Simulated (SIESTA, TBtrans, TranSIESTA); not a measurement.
# Transport through Cu(111) with the stacking steps -, first of a series, part 4 of 4

How does the conductance change along a series of junctions, the first being Cu(111) with the stacking steps -? The current runs along the third cell vector; the first and last atoms are layers of the leads.

SIESTA 5.4.2, TranSIESTA 5.4.2 and TBtrans 5.4.2; PBE, numerical atomic orbitals (DZP), PseudoDojo norm-conserving files converted to PSML; Green functions with half-infinite leads (the session's first sound run).

So far, transmission at the Fermi level: step 4 (transmission at zero bias, 14 atoms, case reversed stacking …) 0.760; step 8 (15 atoms, case reversed stacking steps 3) 0.763; step 10 (17 atoms, case reversed stacking steps 4) 0.754; step 12 (19 atoms, case reversed stacking steps 5) 0.761; step 14 (20 atoms, case reversed stacking steps 7) 0.768.

In doubt: a PseudoDojo file used here is known to give poor structures and forces (steps 4, 6, 8, 10, 12, 14, 16), which bears on pressures, cells, forces and phonons.

### Step 16. T(E) at 0 V, 22 atoms, case reversed stacking steps 8

This step: PBE, numerical atomic orbitals (DZP), PseudoDojo norm-conserving files converted to PSML; open system by non-equilibrium Green functions (TBtrans 5.4.2).

File TBT.fdf:

```
TS.Voltage 0 eV
%block TBT.k
  20 0 0 0.0
  0 20 0 0.0
  0 0 1 0.0
%endblock TBT.k
%block TBT.Contour.line
  from -1.02 eV to 1.02 eV
  delta 0.04 eV
  method mid-rule
%endblock TBT.Contour.line
TBT.T.Bulk true
TBT.DOS.Gf true
TBT.T.Eig 0
TBT.Elecs.Eta 0.0001 eV
%include DEV.fdf
```

Launch:

```
> OMP_NUM_THREADS=1 mpirun -n 4 tbtrans TBT.fdf > s6.tbt0.out
```

Log:

```text
[set-up: chosen lines alone; mixer, timer, moment and ruler lines and repeats of a warning are left out throughout]
                           *  WELCOME TO TBtrans  *
reinit: Reading from file TBT.fdf
reinit: System Label: DEV
tbt: Number of transport k-points = 202
tbt: Electronic temperature (reference)             =  300.0000 K
tbt: No applied bias
tbt:           >> Electrodes <<
tbt: >> Left
tbt:   Chemical shift                               =    0.000000 eV
tbt:   Electronic temperature                       =  300.000000 K
[...]
tbt:   Electronic temperature                       =  300.000000 K
tbt:   Electrode self-energy imaginary Eta          =  0.1000E-03 eV
ts:              >> TBtrans contour <<
 Left principal cell is perfect!
 Right principal cell is perfect!
Region (16): [A]-device
  [ 4 -- 19 ]
  [ 1 -- 3 ]
  [ 4 -- 6 ]
  [ 20 -- 22 ]
  [ 17 -- 19 ]
Region (6): [TRI] device region
tbt: [memory] sum of electrode and sparse: 6.670 MB
tbt: Estimated file size of DEV.TBT.nc: 16.557 MB
[...]
Currents (ensure entire Fermi function window):
Left -> Right, V [V] / I [A]:  0.00000     V /  0.00000     A
Left -> Right, V [V] / P [W]:  0.00000     V /  0.00000     W
```

Wall time 71 s (4 MPI ranks of Arm Neoverse V1, shared host); peak memory 0.22 GiB.

One spin. The transmission by energy, zero at the Fermi level:

```csv
energy (eV),transmission
-1.000,0.552
-0.840,0.653
-0.680,0.661
-0.600,0.695
-0.520,0.653
-0.400,0.675
-0.240,0.765
-0.160,0.793
-0.080,0.772
0.000,0.758
0.080,0.772
0.240,0.768
0.400,0.772
0.520,0.783
0.600,0.856
0.680,0.835
0.840,0.836
1.000,0.825
```

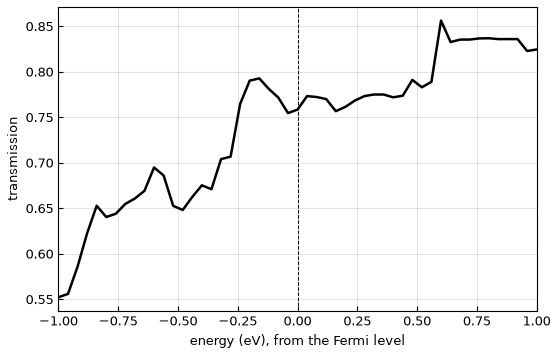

Transmission, plotted against energy.

The conductance is 0.764 G0, within 0.5 % of that of the case reversed stacking steps 1. Per area that is a resistance of 9.7e-4 Ω µm², or 0.0465 fΩ m² once the contact resistance of the lead's 0.8022 channels (thermal mean) is taken off.

### Step 17. The series together

Results by setting:

```csv
case,conductance (G₀)
reversed stacking steps 1,0.7612
reversed stacking steps 2,0.7836
reversed stacking steps 3,0.7653
reversed stacking steps 4,0.7562
reversed stacking steps 5,0.7634
reversed stacking steps 7,0.7721
reversed stacking steps 8,0.7637
```

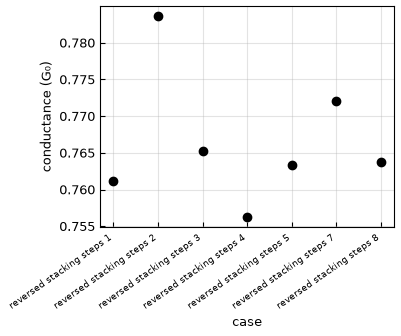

The series as plots.

The runs together. Transmission against energy, zero at the Fermi level:

```csv
energy (eV),reversed stacking steps 1,reversed stacking steps 2,reversed stacking steps 3,reversed stacking steps 5,reversed stacking steps 7,reversed stacking steps 8
-1.000,0.556,0.558,0.566,0.585,0.569,0.552
-0.800,0.639,0.667,0.650,0.639,0.654,0.640
-0.600,0.661,0.678,0.653,0.669,0.672,0.695
-0.400,0.658,0.677,0.670,0.692,0.685,0.675
-0.200,0.747,0.780,0.792,0.751,0.763,0.790
0.000,0.760,0.783,0.763,0.761,0.768,0.758
0.200,0.762,0.766,0.757,0.780,0.756,0.761
0.400,0.774,0.768,0.768,0.763,0.780,0.772
0.600,0.857,0.845,0.850,0.854,0.846,0.856
0.800,0.844,0.833,0.840,0.841,0.838,0.837
1.000,0.831,0.822,0.825,0.823,0.823,0.825
```

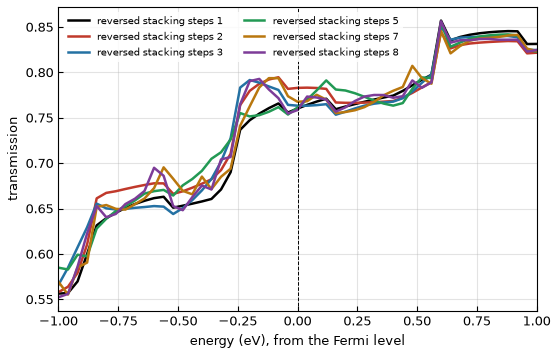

Transmission, plotted against energy.

### Step 18. The series

This step: conductance over a series of junctions (SIESTA post-processed).

The members are gathered to read the trend.

Table of conductance by reversed stacking steps:

```csv
reversed stacking steps,"conductance (G0 = 2e²/h, a cell)"
1.00,0.761
2.00,0.784
3.00,0.765
4.00,0.756
5.00,0.763
7.00,0.772
8.00,0.764
```

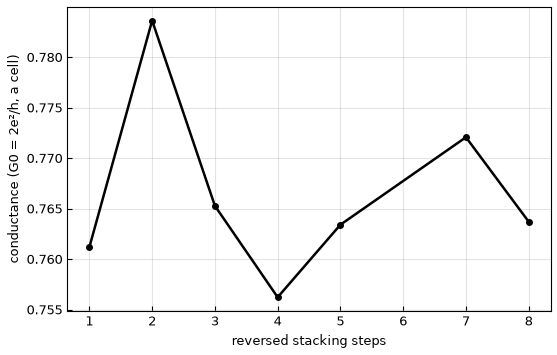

Conductance against reversed stacking steps.

### Step 19. Summary of results

| Property | Result |
| --- | --- |
| conductance, reversed stacking steps 1 | 0.761 G₀ |
| conductance, reversed stacking steps 8 | 0.764 G₀ |

In words: The conductance goes from 0.761 to 0.764 G0 as the reversed stacking steps goes from 1 to 8, hardly changing. In the case reversed stacking steps 1 the junction passes 95 % of what the lead's channels allow, close to ballistic. The geometry stands as built, unrelaxed. The transverse mesh and the energy step were not refined, so the conductance is not shown to be converged. TranSIESTA warns that the electrodes have fewer than the 20 k-points along the current that it recommends. Of the session's 25 records, 9 are not shown: repeated electrode runs and relaxations, cycles of the same form as earlier ones, some side tests of settings, or summaries that rest on unsound runs.

[Logs are printed without paths, hosts, clocks, repeated set-up lines and the standing remarks that a program may print on its own settings, such as how far it seeks lower states.]

[Hosts, paths, dates, database ids (printed as entryN), source tags and the programs' standing remarks are cut or masked in the printed files.]

[The hand estimate by Mott's formula is printed only where it lies within 25 % of the full integral.]
